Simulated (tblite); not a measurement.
Molecular dynamics, with input and output: C6H9F2N (part 1 of 2)

C6H9F2N, SMILES C[C@H]1CCN=C1C(F)F, computed with GFN2-xTB Langevin dynamics, gas phase (tblite 0.8.0).

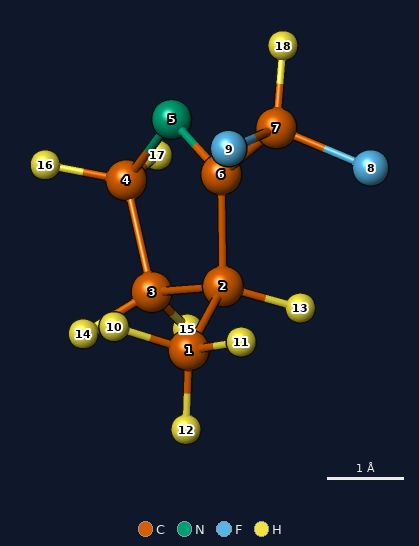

*The starting structure (ball-and-stick view, seen at a tilt; atoms are numbered from 1 in the order of the input).*

### Input
```
{"job": {"kind": "md", "xc": "GFN2-xTB", "basis": "xTB", "temperature": 200, "steps": 2000, "every": 50}, "charge": 0, "multiplicity": 1}
C     -0.710831    -1.677674    -0.126473
C     -0.281022    -0.296116    -0.613197
C     -1.365080     0.788295    -0.465434
C     -0.671101     1.916696     0.334916
N      0.634781     1.439175     0.705269
C      0.833863     0.293392     0.218173
C      2.133217    -0.417740     0.457470
F      2.595468    -0.980313    -0.688012
F      1.979884    -1.439386     1.338329
H     -0.994216    -1.641066     0.923521
H      0.099567    -2.393341    -0.240292
H     -1.560606    -2.026354    -0.708846
H      0.066859    -0.380166    -1.648910
H     -2.219103     0.397679     0.086108
H     -1.715479     1.146855    -1.430811
H     -1.206431     2.189744     1.246358
H     -0.533814     2.828118    -0.251758
H      2.905284     0.258520     0.851930
```

The first line tells a small driver script what to run in tblite; the rest is the geometry in Å.

Machine: 1 CPU thread, shared host.

Run as:
```bash
OMP_NUM_THREADS=1 python <driver script> task.json out
```

### Log
```
t/fs     T/K      E/eV
    0.0   169.6   -811.50408
   25.0   129.7   -811.25674
   50.0   144.0   -811.29199
   75.0   139.5   -811.19013
  100.0   155.7   -811.25262
  125.0   178.2   -811.22458
  150.0   185.8   -811.18756
  175.0   191.0   -811.16430
  200.0   137.8   -811.06121
  225.0   162.7   -811.04771
  250.0   189.1   -811.14857
  275.0   241.0   -811.10820
  300.0   233.5   -811.02990
  325.0   240.8   -811.00400
  350.0   253.1   -811.05769
  375.0   218.1   -810.97712
  400.0   238.8   -811.15014
  425.0   223.0   -811.17648
  450.0   218.9   -811.16377
  475.0   251.6   -811.20561
  500.0   190.5   -811.12332
  525.0   214.3   -811.06830
  550.0   200.2   -811.06358
  575.0   181.2   -810.92626
  600.0   258.2   -811.16147
  625.0   209.6   -810.90281
  650.0   235.1   -811.01660
  675.0   166.7   -810.96262
  700.0   222.0   -811.06075
  725.0   190.3   -811.15690
  750.0   161.7   -811.10747
  775.0   190.1   -811.12530
  800.0   171.4   -811.15983
  825.0   156.3   -811.14332
  850.0   168.4   -811.05992
  875.0   161.3   -811.13386
  900.0   179.8   -811.18490
  925.0   192.3   -811.13335
  950.0   160.5   -811.06487
  975.0   202.3   -811.15196
 1000.0   190.1   -811.11372
```

### Trajectory as extended XYZ (Å, eV, eV/Å), 26 of the 41 frames kept, from step=0 to step=40
```
18
Properties=species:S:1:pos:R:3:forces:R:3 step=0 time_fs=0.0 energy=-811.50408 temperature=169.6
C    -0.7108   -1.6777   -0.1265    0.0038   0.0005  -0.0011
C    -0.2810   -0.2961   -0.6132    0.0035  -0.0002  -0.0005
C    -1.3651    0.7883   -0.4654    0.0023   0.0014  -0.0027
C    -0.6711    1.9167    0.3349   -0.0017   0.0033  -0.0004
N     0.6348    1.4392    0.7053   -0.0045  -0.0030   0.0038
C     0.8339    0.2934    0.2182    0.0042   0.0001  -0.0063
C     2.1332   -0.4177    0.4575    0.0014  -0.0011  -0.0004
F     2.5955   -0.9803   -0.6880   -0.0029  -0.0003   0.0032
F     1.9799   -1.4394    1.3383    0.0010   0.0000  -0.0017
H    -0.9942   -1.6411    0.9235   -0.0029  -0.0004  -0.0043
H     0.0996   -2.3933   -0.2403   -0.0005  -0.0021   0.0003
H    -1.5606   -2.0264   -0.7088   -0.0033  -0.0017   0.0046
H     0.0669   -0.3802   -1.6489    0.0021   0.0028   0.0032
H    -2.2191    0.3977    0.0861   -0.0007   0.0023   0.0001
H    -1.7155    1.1469   -1.4308    0.0010  -0.0037   0.0049
H    -1.2064    2.1897    1.2464    0.0019  -0.0012  -0.0008
H    -0.5338    2.8281   -0.2518   -0.0033   0.0034  -0.0013
H     2.9053    0.2585    0.8519   -0.0013  -0.0003  -0.0007
18
Properties=species:S:1:pos:R:3:forces:R:3 step=2 time_fs=50.0 energy=-811.29199 temperature=144.0
C    -0.8328   -1.6797    0.1170    0.4952   0.0190  -0.4761
C    -0.3546   -0.3673   -0.5847   -1.1213  -1.1217   0.1738
C    -1.4316    0.7729   -0.5395    0.5988  -0.9132  -0.2787
C    -0.7303    1.8104    0.3338   -0.2374   0.5869   1.0124
N     0.6113    1.3987    0.5831    0.4190  -0.5284  -0.2641
C     0.7996    0.2331    0.1118    0.0782   1.0069   0.5405
C     2.1253   -0.3963    0.3438    0.3240  -0.2890   0.4493
F     2.6436   -0.9932   -0.7524   -0.2500  -0.3826   0.0122
F     2.0520   -1.3314    1.3592    0.0745   0.2376  -0.7013
H    -1.1267   -1.4714    1.1480    0.2458  -0.1805  -0.1668
H    -0.0314   -2.4532    0.0537   -0.5482   0.6691   0.3385
H    -1.6907   -2.0879   -0.4192    0.0204   0.1425   0.0596
H    -0.0445   -0.6631   -1.5795   -0.0965   0.1097  -0.4722
H    -2.3332    0.4220   -0.0503   -0.1270  -0.0990  -0.0266
H    -1.6956    1.0796   -1.5623    0.2396   0.2342   0.4592
H    -1.1529    1.9093    1.3570   -0.2110  -0.1615  -0.4361
H    -0.7026    2.8202   -0.0375   -0.0476   0.4252  -0.4901
H     2.8553    0.3544    0.6488    0.1437   0.2448   0.2665
18
Properties=species:S:1:pos:R:3:forces:R:3 step=3 time_fs=75.0 energy=-811.19013 temperature=139.5
C    -0.8420   -1.6646    0.3228    0.7263   0.5854   0.0229
C    -0.3735   -0.4414   -0.5563   -0.6712  -0.8165   1.2569
C    -1.4181    0.7102   -0.5238    1.2516  -0.0988  -1.0161
C    -0.7672    1.8332    0.3118    0.4510  -0.6089   0.6510
N     0.6288    1.4322    0.5344   -0.9470  -1.3400  -0.6606
C     0.7893    0.2250    0.1124    0.0947   2.1543   0.3303
C     2.1461   -0.3566    0.3040    0.0848  -0.1715   0.3085
F     2.5740   -1.0317   -0.7554    0.2321  -0.5141  -1.3657
F     2.1173   -1.3043    1.2720    0.0949   0.0432   0.6479
H    -1.3906   -1.2638    1.1912    0.6010  -0.2944  -0.1481
H     0.0318   -2.2885    0.6147   -0.6945   0.5649   0.0083
H    -1.5264   -2.3115   -0.1931   -0.2369  -0.0981  -0.4914
H    -0.1254   -0.7711   -1.5747   -0.0178   0.0302   0.3216
H    -2.3865    0.4049   -0.2214   -0.6979  -0.2620   0.5910
H    -1.4899    0.9973   -1.5656   -0.2564   0.5925  -0.2237
H    -1.2102    1.9667    1.3201    0.0834  -0.1526  -0.4591
H    -0.7959    2.7937   -0.1795    0.0956   0.2757  -0.1633
H     2.9237    0.3919    0.5144   -0.1939   0.1108   0.3896
18
Properties=species:S:1:pos:R:3:forces:R:3 step=5 time_fs=125.0 energy=-811.22458 temperature=178.2
C    -0.8360   -1.6373    0.5897   -1.5157  -0.4078   0.0445
C    -0.3474   -0.5553   -0.3696   -1.1885   0.1319   0.4199
C    -1.3691    0.5995   -0.5147   -1.0017  -0.3339  -0.1105
C    -0.7109    1.7876    0.2402    0.1669  -0.0855  -0.8362
N     0.6714    1.4231    0.3928   -0.1804   0.4259   0.6990
C     0.8103    0.2068    0.1366    1.4909  -0.2656  -0.2142
C     2.1696   -0.4210    0.2604   -0.3066  -0.7818  -0.4062
F     2.4962   -1.1124   -0.8788   -0.2449  -0.0536   0.2715
F     2.1470   -1.3146    1.2764    0.0947  -0.3583   0.0662
H    -1.2467   -1.2427    1.5044    0.0159   0.6353   0.3965
H    -0.0623   -2.2968    0.9053    0.5920  -0.6061  -0.1791
H    -1.7067   -2.2263    0.1823    1.0861   0.4568  -0.0873
H    -0.1297   -1.0490   -1.2917    0.2976  -0.1764  -0.7946
H    -2.3058    0.2728   -0.0149    0.3719   0.4549  -0.3857
H    -1.6087    0.8073   -1.5860    0.3179   0.0567   0.8591
H    -1.1441    1.9641    1.2147   -0.0999  -0.0577   0.3323
H    -0.6949    2.7435   -0.2779   -0.3330   0.0514  -0.2844
H     3.0013    0.2277    0.4421    0.4367   0.9137   0.2092
18
Properties=species:S:1:pos:R:3:forces:R:3 step=6 time_fs=150.0 energy=-811.18756 temperature=185.8
C    -0.7840   -1.6322    0.6784   -0.7140  -1.0833   2.2495
C    -0.3996   -0.5882   -0.3284   -0.2979   0.9154   0.5195
C    -1.4387    0.5823   -0.4911    0.6283  -0.9279  -0.5093
C    -0.7155    1.7217    0.1985   -0.0708   2.2147  -0.6304
N     0.6524    1.4126    0.3557    0.6867  -0.4247   0.4229
C     0.8393    0.1994    0.0922   -0.0857  -0.6078   0.1993
C     2.1778   -0.4462    0.2607    0.1543  -0.7655   0.0482
F     2.4440   -1.2069   -0.8297    0.1928   0.0456  -0.3099
F     2.1912   -1.3549    1.2848   -0.2338   0.2352   0.0812
H    -0.8875   -1.2412    1.7222   -0.1441   0.1867  -0.8064
H    -0.0385   -2.4228    0.8354    0.0709   0.2347  -0.5868
H    -1.7368   -2.1718    0.4610    0.6335   0.6546  -0.1809
H    -0.2242   -1.1362   -1.2140    0.2557  -0.2660  -1.3541
H    -2.3846    0.3478   -0.0239   -0.1238  -0.0624   0.0875
H    -1.6124    0.7884   -1.5622    0.1099  -0.0427   0.4659
H    -1.1004    1.9727    1.1759   -0.2771  -0.0399   0.4304
H    -0.6647    2.6982   -0.3489   -0.6020  -0.5731   0.0504
H     3.0349    0.2118    0.4521   -0.1830   0.3065  -0.1771
18
Properties=species:S:1:pos:R:3:forces:R:3 step=8 time_fs=200.0 energy=-811.06121 temperature=137.8
C    -0.8412   -1.5949    0.8407    1.3291  -0.5731   0.3505
C    -0.4443   -0.6653   -0.3162   -0.8008  -0.3248  -0.3740
C    -1.4248    0.5418   -0.5655    0.3472  -0.9973   1.2936
C    -0.6988    1.7307    0.1474    0.2839  -1.2044  -0.0194
N     0.6677    1.2832    0.3671   -0.2465   1.1378  -0.3242
C     0.7794    0.0704    0.0867    0.6347  -0.2610  -0.1225
C     2.1233   -0.5842    0.1991    0.0632   0.6038   0.5111
F     2.3855   -1.3288   -0.8764    0.3834   0.0182  -0.9290
F     2.1414   -1.4811    1.1939    0.0285  -0.4120   0.9852
H    -0.6414   -1.1422    1.8072   -0.8022   0.5080   0.0372
H    -0.2165   -2.4807    0.9409    0.8341  -0.0593  -0.6430
H    -1.7702   -2.0906    0.7377   -1.4088   0.4906  -0.0425
H    -0.2728   -1.2685   -1.2329   -0.1736   0.3212   0.4140
H    -2.3982    0.3384   -0.1040    0.1793   0.0951  -0.2639
H    -1.5187    0.6490   -1.6376   -0.1049   0.4656  -0.0309
H    -1.0172    2.0146    1.1498   -0.6021  -0.1648  -0.0642
H    -0.7502    2.5863   -0.4827    0.3315   0.8339  -0.3614
H     2.9184    0.1756    0.4181   -0.2759  -0.4774  -0.4166
18
Properties=species:S:1:pos:R:3:forces:R:3 step=10 time_fs=250.0 energy=-811.14857 temperature=189.1
C    -0.9678   -1.5026    0.8276   -0.1733  -1.6119   0.6617
C    -0.4934   -0.6682   -0.3380    0.2529   0.0248   0.0145
C    -1.3910    0.5368   -0.5357   -0.7744   0.9756   0.0679
C    -0.6429    1.6802    0.1932    0.7978   0.3937  -0.4120
N     0.7266    1.2423    0.3289    0.0944  -0.6940   0.0728
C     0.8016    0.0003    0.0737    0.3223   0.7056   0.0369
C     2.1308   -0.7299    0.2154   -0.9679   1.2307  -0.2717
F     2.3592   -1.4231   -0.9126    0.4731  -0.1096  -0.3600
F     2.0620   -1.6291    1.1939    0.2143  -0.5455   0.7193
H    -1.2577   -0.8288    1.6324   -0.1818  -0.1870  -0.0252
H    -0.2250   -2.2019    1.2531    0.1349   0.5721  -0.3387
H    -1.7805   -2.2113    0.5781   -0.0151   0.8211  -0.0923
H    -0.3779   -1.1911   -1.2835    0.1065  -0.4756   0.1177
H    -2.3434    0.5153   -0.0103   -0.2723  -0.6613  -0.3823
H    -1.5667    0.7341   -1.6246    0.2231   0.1032   0.9866
H    -0.9472    1.9624    1.2221   -0.2766  -0.3755  -0.5735
H    -0.6547    2.5828   -0.4107    0.0529   0.3143   0.0336
H     2.9230    0.0161    0.4407   -0.0108  -0.4808  -0.2553
18
Properties=species:S:1:pos:R:3:forces:R:3 step=11 time_fs=275.0 energy=-811.10820 temperature=241.0
C    -0.9107   -1.5767    0.8721   -0.9011  -0.0004   0.7871
C    -0.4273   -0.6868   -0.2475   -0.8202   0.7930  -1.5661
C    -1.3699    0.5435   -0.4855    0.9171   0.4723  -0.1520
C    -0.6060    1.6896    0.1938    1.4417   0.7972   0.9004
N     0.8017    1.2504    0.3849   -1.1337  -0.9229  -0.6041
C     0.8479    0.0198    0.0660    0.7807  -0.2973   0.9022
C     2.1454   -0.7795    0.1973   -0.9267  -0.1652  -0.1087
F     2.4173   -1.4967   -0.9275   -0.1836   0.1488   0.1784
F     2.0800   -1.7174    1.2121    0.1754   0.8740  -0.6091
H    -1.1881   -0.9898    1.7934    0.6122  -0.4588  -0.8713
H    -0.2280   -2.3846    1.1392   -0.0329   0.2949  -0.0761
H    -1.8460   -2.0170    0.5255    0.0061  -0.2149   0.0887
H    -0.3557   -1.2131   -1.2407    0.1213  -0.0358   1.0366
H    -2.3362    0.5396   -0.0440   -0.7730  -0.6644   0.4126
H    -1.5186    0.7204   -1.5532    0.2516   0.0503   0.0420
H    -0.9999    1.9056    1.2197    0.2441  -0.1575  -0.6841
H    -0.4831    2.6709   -0.3038   -0.5448  -0.5500  -0.1147
H     2.9324   -0.0565    0.3371    0.7659   0.0367   0.4384
18
Properties=species:S:1:pos:R:3:forces:R:3 step=13 time_fs=325.0 energy=-811.00400 temperature=240.8
C    -0.8637   -1.6742    0.9651   -0.5561   0.3348  -0.3066
C    -0.3652   -0.7772   -0.1617   -0.6066   0.9289  -0.7010
C    -1.2520    0.4508   -0.4183    0.0213   0.9364  -1.5998
C    -0.3817    1.6499    0.0597   -0.0287   0.3548   0.5665
N     0.9464    1.1674    0.2693   -0.2114  -0.3438  -0.3838
C     0.9278   -0.0753    0.0941    0.9636  -0.6837   0.9107
C     2.1892   -0.8598    0.2599    0.7318   1.0942  -0.0457
F     2.4506   -1.5658   -0.8428   -0.0245  -0.8808  -0.7697
F     2.1037   -1.7134    1.2867    0.1165  -0.4334   0.3910
H    -0.8888   -1.2257    1.9426    0.6857   0.4959   0.3368
H    -0.1746   -2.4913    0.9282   -0.2929  -0.8902   0.4803
H    -1.9331   -1.9118    0.8399    0.6147  -0.4999  -0.5577
H    -0.2257   -1.3565   -1.0830   -0.2363  -0.2081   0.1473
H    -2.2680    0.3325   -0.0368    0.3725   0.3701   0.3855
H    -1.3671    0.6619   -1.5060   -0.0488  -0.5666   0.3831
H    -0.6890    2.0221    1.0099   -0.5489   0.3091   1.0431
H    -0.2376    2.5563   -0.5306   -0.6024  -0.2721  -0.6513
H     3.0834   -0.2064    0.3795   -0.3494  -0.0456   0.3713
18
Properties=species:S:1:pos:R:3:forces:R:3 step=14 time_fs=350.0 energy=-811.05769 temperature=253.1
C    -0.8486   -1.6930    1.0090   -0.7197   1.0075  -1.0507
C    -0.3548   -0.7768   -0.1619   -0.6523   0.6782   0.5803
C    -1.2176    0.5234   -0.4567    0.6465  -0.5360  -0.9130
C    -0.2939    1.6766   -0.0759    0.7813   1.0206   1.4299
N     1.0015    1.1085    0.2155    0.1991  -0.4121  -0.1101
C     0.9649   -0.1575    0.1551    1.0524   0.6781   0.3034
C     2.2697   -0.9398    0.3341    0.3700   1.2176  -0.0582
F     2.5059   -1.7251   -0.7261   -0.2233  -0.5979  -0.5987
F     2.2070   -1.7599    1.4034    0.1572   0.0639   0.1483
H    -0.7882   -1.1846    1.9504    0.1207   0.4925   0.4513
H    -0.1745   -2.5261    1.0619   -0.2339  -0.6085  -0.0771
H    -1.9288   -1.9343    0.8692    1.0161  -0.2752  -0.1129
H    -0.1893   -1.3669   -1.0331   -0.2915  -0.6551  -0.8245
H    -2.1336    0.4495    0.0989   -0.3197   0.3034   0.2177
H    -1.4378    0.7307   -1.5229   -0.0983  -0.9249   0.4045
H    -0.6048    2.1669    0.8811    0.0665  -0.1165  -0.5942
H    -0.0672    2.5092   -0.7956   -0.6689  -0.8864   0.3065
H     3.2057   -0.2746    0.3692   -1.2021  -0.4492   0.4976
18
Properties=species:S:1:pos:R:3:forces:R:3 step=16 time_fs=400.0 energy=-811.15014 temperature=238.8
C    -0.9190   -1.6141    0.9572    0.5768  -0.2224   0.7063
C    -0.3115   -0.7859   -0.1309    1.2614  -0.5798  -2.1382
C    -1.0932    0.4776   -0.4918   -0.4756   0.6916   1.3365
C    -0.1019    1.6719   -0.3471    0.5794  -2.0987   1.2460
N     1.1396    1.0521    0.1792   -0.3582   0.6151  -1.0146
C     1.0484   -0.2061    0.1723    0.6440   0.1018   0.5537
C     2.3167   -1.0291    0.4559   -0.4849   0.2666   0.1237
F     2.4341   -1.9916   -0.5048   -0.0341   0.1008   0.4901
F     2.2383   -1.6466    1.6802    0.0656   0.0925  -0.7112
H    -0.9486   -0.9513    1.8209   -0.6766  -0.3717   0.2238
H    -0.3579   -2.5144    1.2508    0.1898   0.4518  -0.2886
H    -1.8488   -1.9767    0.5674   -0.7846   0.1066   0.3943
H    -0.1930   -1.4423   -1.0304   -0.0153   0.3411   0.3247
H    -1.8655    0.6009    0.2867   -0.0293   0.0042  -0.4389
H    -1.5532    0.4912   -1.4609   -0.1446  -0.2530  -0.3552
H    -0.4198    2.4178    0.3504   -0.2217   0.4523   0.3922
H     0.0884    2.1163   -1.2861    0.5168   0.5021  -0.8988
H     3.2550   -0.4212    0.4377   -0.6087  -0.2011   0.0542
18
Properties=species:S:1:pos:R:3:forces:R:3 step=18 time_fs=450.0 energy=-811.16377 temperature=218.9
C    -0.8134   -1.6828    0.9830    0.6705  -0.2734   0.5144
C    -0.2410   -0.8350   -0.1384   -0.8977   1.3080   0.4691
C    -1.0798    0.4544   -0.3671   -0.2126  -0.5794  -0.7786
C    -0.0562    1.5819   -0.4145   -0.6809   1.1047  -0.6023
N     1.1944    1.0404   -0.0560    1.0627  -0.6069   0.6221
C     1.1067   -0.2008    0.1812   -0.4590  -0.0233  -0.6200
C     2.2368   -1.0634    0.6380   -0.5141  -0.4143   0.2615
F     2.3255   -2.1418   -0.1719   -0.0476  -0.3541  -0.1026
F     2.0415   -1.5447    1.9015   -0.2497  -0.0214  -0.1033
H    -0.9733   -1.1833    1.9599   -0.0560   0.0165  -0.8708
H    -0.0852   -2.4508    1.1608    0.3834  -0.5901   0.3393
H    -1.6819   -2.2088    0.6416   -0.7190   0.0964   0.0188
H    -0.2579   -1.4218   -1.0507    0.5343  -0.1942  -0.1202
H    -1.7315    0.5963    0.4600   -0.6786   0.0726   0.6793
H    -1.6895    0.4247   -1.2875    0.2949  -0.1077   0.3982
H    -0.2803    2.3941    0.3299    0.1788  -0.4222  -0.8583
H    -0.0394    1.9856   -1.4620    0.3576   0.1026   0.9567
H     3.2006   -0.6179    0.6718    1.0329   0.8862  -0.2031
18
Properties=species:S:1:pos:R:3:forces:R:3 step=19 time_fs=475.0 energy=-811.20561 temperature=251.6
C    -0.8471   -1.7634    0.9829    2.0211   0.0729   0.2789
C    -0.2456   -0.8187   -0.1189   -2.1446   0.5102   1.3493
C    -1.1362    0.4659   -0.3075    1.5123  -0.3965  -1.2011
C    -0.0620    1.5935   -0.5030   -0.7945  -0.1631  -0.1919
N     1.1894    1.0378   -0.0923    0.4688   0.1865   0.6170
C     1.0851   -0.1901    0.1731   -0.4503  -0.1588  -0.3888
C     2.1876   -1.0400    0.6814    1.1335   0.1695   0.6887
F     2.2659   -2.2002   -0.0060    0.1692   0.0338  -0.1932
F     1.9583   -1.4184    1.9717   -0.2661   0.0060   0.1034
H    -0.7455   -1.3608    2.0163   -0.3028   0.1385  -0.8671
H    -0.1993   -2.6632    1.0047   -0.5868   0.2053  -0.1354
H    -1.8636   -2.0360    0.7722   -0.2137   0.0159  -0.1204
H    -0.2507   -1.3646   -1.0502    0.3659  -0.2838  -0.2977
H    -1.7617    0.6608    0.5224   -0.4198   0.1208   0.9130
H    -1.7522    0.3648   -1.1892   -0.2065   0.0234  -0.1974
H    -0.3453    2.4648    0.1243    0.5443  -0.2783  -0.5339
H     0.0703    1.8829   -1.5717   -0.2701   0.0494   0.7030
H     3.1935   -0.5395    0.7420   -0.5599  -0.2517  -0.5263
```

The tblite run behind this (18 atoms in its input) needed 19 s (wall time) on one thread of Arm Neoverse N1, with a peak memory of 0.19 GiB. The machine was shared with other jobs.
